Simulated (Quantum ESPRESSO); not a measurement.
# Band gap under strain: 1T-GeS₂ monolayer

Runs of 1T-GeS₂ monolayer, by LDA in Quantum ESPRESSO; each point is a run of its own.

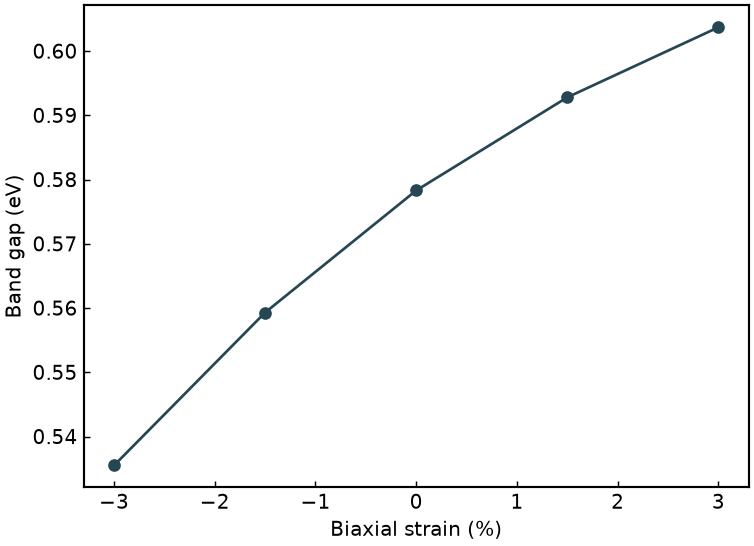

The gap is 0.58 eV in the starting cell, from which the strain counts, 0.54 eV at −3 % and 0.60 eV at +3 %. Among these cells the one at −3 % has the lowest energy, so the starting cell isn't quite the equilibrium of this functional. The gaps are taken between the mesh's k-points, so a finer mesh can make them a little smaller.

Unless a measurement is named, the values are calculated.

Cost of the run (Quantum ESPRESSO, whole script of 5 runs, LDA, GeS2, k-mesh 12×12×1, cutoff 40 Ry): 2.8 min of wall time on 2 MPI ranks of Intel Xeon 6975P-C (Granite Rapids), shared host.

[This study's Quantum ESPRESSO runs used version 7.5.]
